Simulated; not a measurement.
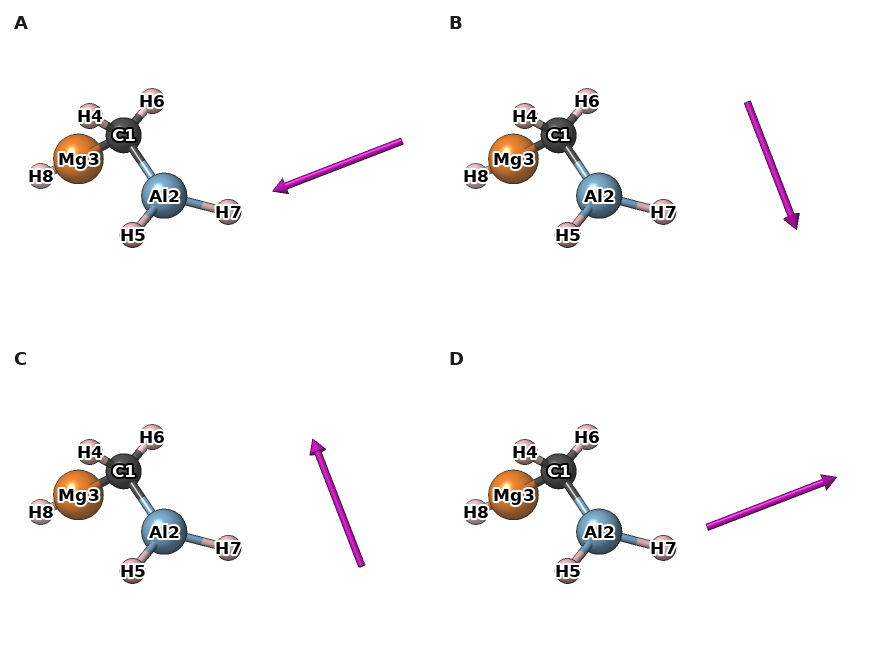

The same molecule four times, each with an arrow. Computed geometry: PBE0-D4/def2-TZVP optimisation. No frequency run is at hand to confirm it as a minimum. Properties computed with RKS PBE0-D4/def2-TZVP.

**Which arrow points along the dipole moment, from the negative to the positive end?**

C. The dipole moment is 1.49 D; it points from the side of H5, H7 to the side of H4, H6, H8 (the outermost atoms at the two ends).

The PBE0-D4/def2-TZVP run behind this (8 atoms in its input) took 17 s on 2 threads of Arm Neoverse V1. The host was shared, and the program was a development build.
